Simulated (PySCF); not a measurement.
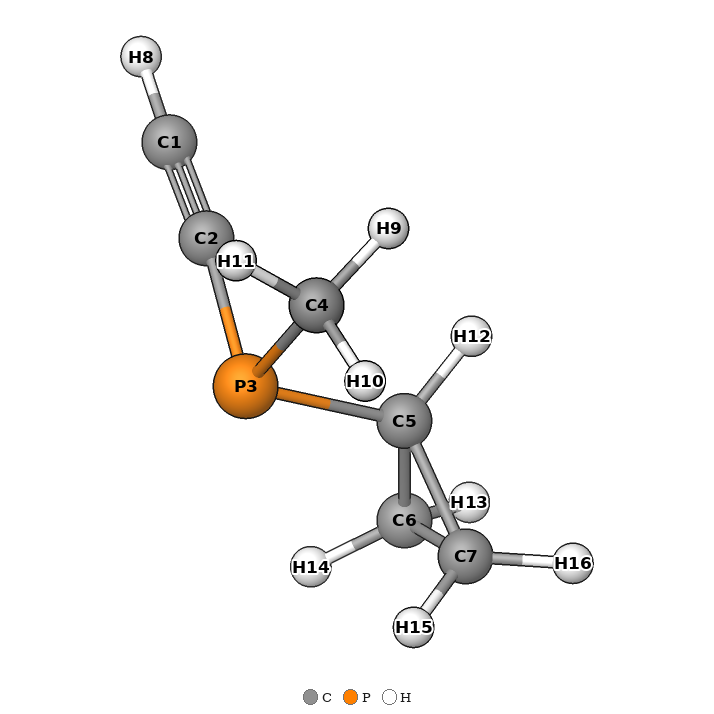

The computed structure is the end point of a GFN2-xTB optimisation. No frequency run is at hand to confirm it as a minimum. Properties computed with B3LYP/pcJ-1 indirect spin-spin coupling, non-relativistic, gas phase (PySCF 2.14.0). Isotopes: 13C, 1H, 31P.

Give the spin–spin coupling constants of these pairs, with the number of bonds between them: C2/P3, P3/C4, P3/C5, C1/P3, P3/H11, P3/H12, P3/H9, P3/H10, P3/C6, P3/C7, P3/H15, P3/H14, P3/H8, P3/H16.

| pair | bonds apart | J (Hz) |
| --- | --- | --- |
| C2, P3 | 1 | −32.6 |
| P3, C4 | 1 | −15.6 |
| P3, C5 | 1 | −11.5 |
| C1, P3 | 2 | −2.3 |
| P3, H11 | 2 | 11.3 |
| P3, H12 | 2 | −3.6 |
| P3, H9 | 2 | −0.6 |
| P3, H10 | 2 | 18.7 |
| P3, C6 | 2 | 13.3 |
| P3, C7 | 2 | 17.6 |
| P3, H15 | 3 | 16.8 |
| P3, H14 | 3 | 16.7 |
| P3, H8 | 3 | −1.1 |
| P3, H16 | 3 | 9.0 |

The geometry is semi-empirical. Around P such bond lengths and angles can be off by a tenth of an ångström or more and by several degrees, and values that hang on the shape move with them.

Time and hardware: the B3LYP/pcJ-1 indirect spin-spin coupling run behind this (16 atoms in its input) needed 76 s of wall time on one thread of Arm Neoverse V1, with a peak memory of 1.2 GiB. The host was shared with other jobs, which can slow a run.
